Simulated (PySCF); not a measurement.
## Geometry relaxation, with input and output: Si₂PH₅O₄

System: Si₂PH₅O₄, multiplicity 3, SMILES O=P(O)(O)O[Si][SiH3].
Method: PBE0-D3(BJ)/def2-SVP geometry optimisation, gas phase (PySCF 2.14.0).

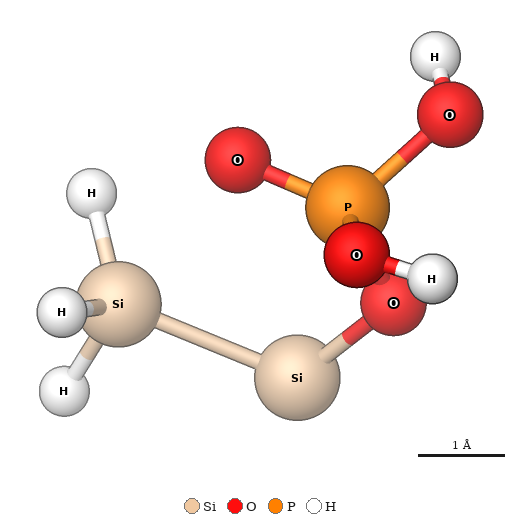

Figure 1. The structure as given in the input (ball-and-stick view, seen at a tilt). Bond lengths as drawn: H–O 0.96 Å, H–Si 1.45 to 1.48 Å, O–P 1.44 to 1.62 Å, O–Si 1.74 Å and Si–Si 2.28 Å.

Input:
```
{"job": {"xc": "PBE0", "basis": "def2-SVP", "d3": "d3bj", "grid": 2, "kind": "geom", "shake": 0.01}, "charge": 0, "multiplicity": 3}
Si     0.975228     1.188985    -1.310140
Si     2.223451    -0.036347     0.149431
O     -0.725109     0.865339    -1.096170
P     -1.154846    -0.080870     0.038177
O     -0.154040    -0.973721     0.566436
O     -2.448339    -0.840105    -0.584041
O     -1.851372     0.844534     1.130091
H      2.076706     0.235671     1.579151
H      2.347249    -1.475405    -0.021474
H      3.513446     0.565426    -0.255946
H     -2.191222    -1.684510    -0.949441
H     -2.572661     1.363417     0.770926
```

The first line tells a small driver script what to run in PySCF; the rest is the geometry in Å.

Run on 1 CPU thread, shared host.

Command:
```bash
OMP_NUM_THREADS=1 python <driver script> task.json out
```

Output:
```
step   0  E = -1223.07063834  max force = 0.080295
step   1  E = -1223.08164749  max force = 0.007566
step   2  E = -1223.08237033  max force = 0.004862
step   3  E = -1223.08257121  max force = 0.002305
step   4  E = -1223.08272410  max force = 0.001238
step   5  E = -1223.08276365  max force = 0.000804
step   6  E = -1223.08277899  max force = 0.000754
step   7  E = -1223.08278628  max force = 0.000426
optimisation converged
```

Trajectory as extended XYZ (Å, eV, eV/Å), 8 frames, from step=0 to step=7:
```
12
Properties=species:S:1:pos:R:3:forces:R:3 step=0 energy=-33281.44727
Si    0.9752    1.1890   -1.3101   -0.4377   0.3526  -0.4357
Si    2.2235   -0.0364    0.1494    0.6993  -0.1855   0.3931
O    -0.7251    0.8653   -1.0962    1.0338   1.4032  -1.6082
P    -1.1548   -0.0809    0.0382   -4.1289  -0.1287   0.2049
O    -0.1540   -0.9737    0.5664    2.2552  -1.5316   1.0604
O    -2.4483   -0.8401   -0.5840    0.1961   0.5665   0.3362
O    -1.8514    0.8445    1.1301    0.3295  -0.0522   0.3832
H     2.0767    0.2357    1.5792   -0.2240   0.3382   0.4902
H     2.3472   -1.4754   -0.0215   -0.0047  -0.6630  -0.3662
H     3.5135    0.5654   -0.2560    0.4796   0.1775  -0.1259
H    -2.1912   -1.6845   -0.9494    0.0796  -0.5084  -0.2215
H    -2.5727    1.3634    0.7709   -0.2779   0.2315  -0.1105
12
Properties=species:S:1:pos:R:3:forces:R:3 step=1 energy=-33281.74684
Si    0.9815    1.1664   -1.2686   -0.3890   0.1103  -0.1675
Si    2.3687   -0.0329    0.1435    0.3696  -0.0308   0.1638
O    -0.7223    0.8642   -1.0883    0.1967   0.0328   0.0140
P    -1.2607   -0.1035    0.0632   -0.1243  -0.0409   0.0035
O    -0.2246   -0.9946    0.6280    0.1107   0.0036   0.0492
O    -2.5234   -0.8401   -0.5949   -0.0395  -0.0604  -0.0709
O    -1.9547    0.8506    1.1346   -0.0363   0.0677   0.0140
H     2.1777    0.2707    1.5827   -0.1028   0.0526   0.1088
H     2.4612   -1.4891   -0.1064   -0.0735  -0.1635  -0.0949
H     3.6632    0.5890   -0.2776    0.1195   0.0179  -0.0230
H    -2.2655   -1.6977   -0.9572   -0.0425  -0.0122  -0.0259
H    -2.6628    1.3893    0.7580    0.0113   0.0230   0.0290
12
Properties=species:S:1:pos:R:3:forces:R:3 step=2 energy=-33281.76651
Si    0.9766    1.1905   -1.2283   -0.2500   0.0253  -0.0595
Si    2.4248   -0.0525    0.1211    0.1986   0.0431   0.1359
O    -0.7215    0.8655   -1.0582    0.1839   0.0246  -0.0344
P    -1.2905   -0.0848    0.0943    0.0422  -0.0591   0.0760
O    -0.2546   -0.9302    0.7281   -0.0124   0.0021  -0.0283
O    -2.5107   -0.8648   -0.6004    0.0096   0.0187  -0.0036
O    -2.0413    0.8913    1.1088   -0.0621  -0.0176  -0.0241
H     2.2067    0.1829    1.5767   -0.0175   0.0082  -0.0335
H     2.4928   -1.5032   -0.2102   -0.0685  -0.0116  -0.0358
H     3.7251    0.5903   -0.2740   -0.0294  -0.0569  -0.0005
H    -2.2297   -1.7268   -0.9343   -0.0081   0.0137  -0.0011
H    -2.7393    1.4142    0.6934    0.0138   0.0096   0.0088
12
Properties=species:S:1:pos:R:3:forces:R:3 step=3 energy=-33281.77198
Si    0.9708    1.1923   -1.2297    0.0006   0.0016  -0.0035
Si    2.4580   -0.0231    0.1378   -0.0216  -0.0807  -0.0594
O    -0.7174    0.8722   -1.0324    0.0794   0.0225   0.0274
P    -1.2970   -0.1050    0.0940    0.0456  -0.0907   0.0300
O    -0.2675   -0.9736    0.7071   -0.0930   0.0742  -0.0144
O    -2.5194   -0.8519   -0.6353    0.0166   0.0161   0.0452
O    -2.0522    0.8482    1.1286   -0.0016  -0.0437  -0.0297
H     2.2665    0.2951    1.5835    0.0133  -0.0117  -0.0503
H     2.4031   -1.4931   -0.1335    0.0213   0.1186   0.0163
H     3.7802    0.5203   -0.3292   -0.0880  -0.0249   0.0484
H    -2.2494   -1.7051   -0.9991    0.0139   0.0187   0.0049
H    -2.7375    1.3961    0.7251    0.0134   0.0002  -0.0152
12
Properties=species:S:1:pos:R:3:forces:R:3 step=4 energy=-33281.77614
Si    0.9724    1.2188   -1.2113    0.0434   0.0216  -0.0181
Si    2.4500   -0.0444    0.1182   -0.0636  -0.0121  -0.0001
O    -0.7110    0.8854   -1.0198    0.0246  -0.0171   0.0357
P    -1.2915   -0.0834    0.1140   -0.0112  -0.0146   0.0368
O    -0.2600   -0.9178    0.7677   -0.0425   0.0354  -0.0292
O    -2.4838   -0.8687   -0.6223    0.0052  -0.0159   0.0070
O    -2.0915    0.8721    1.1108    0.0046  -0.0147  -0.0022
H     2.2506    0.2210    1.5706    0.0244   0.0006  -0.0146
H     2.3944   -1.4986   -0.2072    0.0094   0.0216   0.0002
H     3.7716    0.5118   -0.3177   -0.0068  -0.0067   0.0028
H    -2.1872   -1.7221   -0.9635    0.0026  -0.0001  -0.0084
H    -2.7756    1.3984    0.6777    0.0099   0.0021  -0.0100
12
Properties=species:S:1:pos:R:3:forces:R:3 step=5 energy=-33281.77722
Si    0.9758    1.2385   -1.1923    0.0095   0.0070  -0.0053
Si    2.4481   -0.0561    0.1088   -0.0414   0.0203   0.0046
O    -0.7057    0.8981   -1.0000    0.0075  -0.0124   0.0261
P    -1.2955   -0.0712    0.1292    0.0043   0.0093  -0.0027
O    -0.2666   -0.8866    0.8084    0.0058   0.0020  -0.0069
O    -2.4609   -0.8795   -0.6247   -0.0095  -0.0101   0.0016
O    -2.1280    0.8804    1.1018   -0.0090  -0.0094  -0.0045
H     2.2724    0.1921    1.5656    0.0105   0.0002   0.0108
H     2.3772   -1.5024   -0.2379   -0.0057  -0.0218  -0.0034
H     3.7701    0.4906   -0.3323    0.0229   0.0036  -0.0119
H    -2.1438   -1.7293   -0.9567    0.0024   0.0020  -0.0054
H    -2.8049    1.3977    0.6471    0.0028   0.0093  -0.0030
12
Properties=species:S:1:pos:R:3:forces:R:3 step=6 energy=-33281.77763
Si    0.9781    1.2634   -1.1700    0.0106  -0.0040   0.0045
Si    2.4446   -0.0663    0.1004   -0.0107   0.0219   0.0015
O    -0.7003    0.9175   -0.9740   -0.0250  -0.0069   0.0109
P    -1.2974   -0.0590    0.1452   -0.0023   0.0388  -0.0294
O    -0.2691   -0.8531    0.8486    0.0264  -0.0204   0.0117
O    -2.4318   -0.8909   -0.6305   -0.0084  -0.0112   0.0008
O    -2.1688    0.8818    1.0931   -0.0104  -0.0047   0.0000
H     2.3033    0.1744    1.5620    0.0037  -0.0022   0.0124
H     2.3352   -1.5075   -0.2579   -0.0060  -0.0228   0.0001
H     3.7715    0.4528   -0.3603    0.0175   0.0040  -0.0098
H    -2.0906   -1.7333   -0.9572    0.0009  -0.0002  -0.0056
H    -2.8363    1.3925    0.6175    0.0037   0.0076   0.0029
12
Properties=species:S:1:pos:R:3:forces:R:3 step=7 energy=-33281.77783
Si    0.9781    1.2675   -1.1655    0.0030  -0.0081   0.0060
Si    2.4436   -0.0667    0.1009    0.0057   0.0055  -0.0022
O    -0.7008    0.9239   -0.9671   -0.0209   0.0028   0.0011
P    -1.2985   -0.0580    0.1466    0.0000   0.0217  -0.0219
O    -0.2694   -0.8509    0.8506    0.0197  -0.0129   0.0123
O    -2.4275   -0.8924   -0.6349   -0.0027  -0.0042   0.0041
O    -2.1762    0.8771    1.0943   -0.0097  -0.0054  -0.0014
H     2.3180    0.1811    1.5633   -0.0017  -0.0022   0.0049
H     2.3203   -1.5094   -0.2495   -0.0026  -0.0076   0.0009
H     3.7716    0.4397   -0.3734    0.0039   0.0024  -0.0026
H    -2.0812   -1.7311   -0.9657    0.0009   0.0018  -0.0038
H    -2.8399    1.3916    0.6174    0.0043   0.0062   0.0026
```

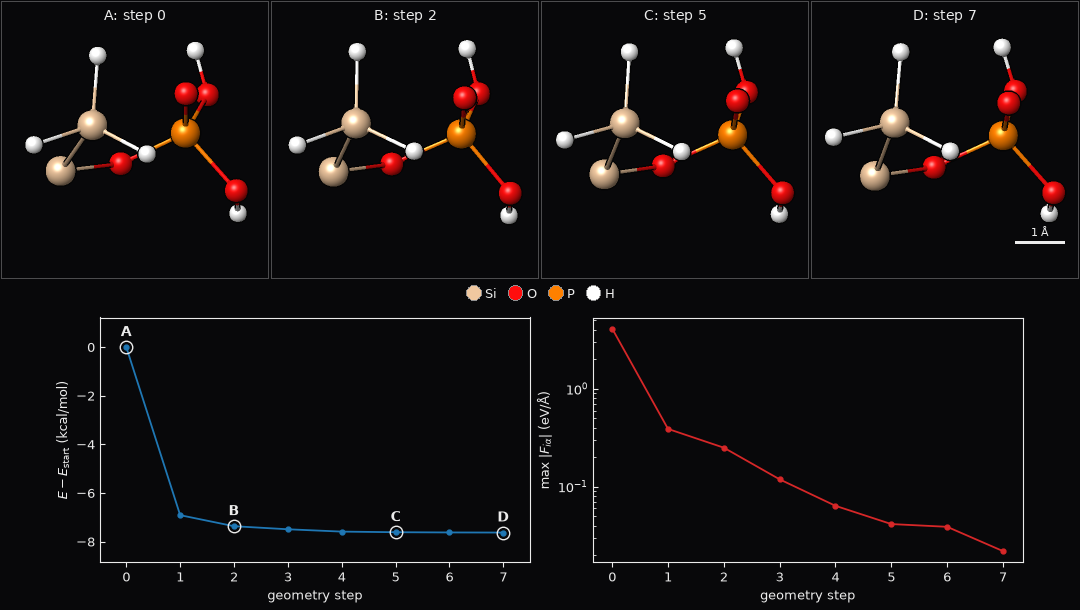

Figure 2. Frames of the relaxation (ball-and-stick view, seen at a tilt) above the curves, on which the letters mark them (steps are counted from 0).

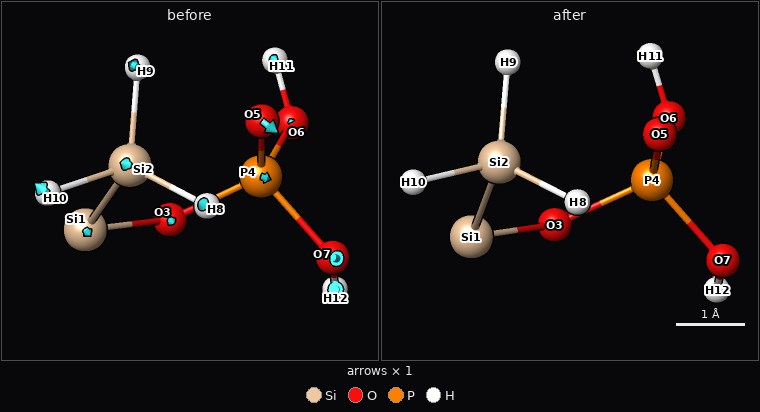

Figure 3. Before (left) and after (right) the relaxation, at one scale (ball-and-stick view, seen at a tilt). The teal arrows give the displacements, at true length. The largest moves after the best rigid fit, 0.34 Å, are those of O5 and O7. Largest moves by element: O 0.34 Å, H 0.32 Å, Si 0.23 Å, P 0.18 Å. Distances before and after: Si1–Si2 2.278 → 2.352 Å, O3–P4 1.538 → 1.601 Å, P4–O5 1.441 → 1.478 Å, Si2–H9 1.454 → 1.490 Å. Among the angles that change: Si1–Si2–H9 120.2° → 111.8°, Si1–Si2–H10 94.8° → 101.0°, Si1–O3–P4 118.5° → 124.4°. The energy falls by 7.62 kcal/mol in 7 geometry steps. The largest force component goes from 4.1 to 0.022 eV/Å. (Atoms are counted from 1 in the order of the input.)

Summary:

| quantity | value |
| --- | --- |
| outcome | converged |
| total energy | −1223.082786 hartree |
| ⟨S²⟩ | 2.004 |
| dipole moment | 2.42 D |
| point group | C1 |
| wall time | 3.5 min |
| peak memory | 0.7 GiB |

Hardware used: one thread of Intel Xeon Platinum 8259CL. The machine was shared with other jobs.
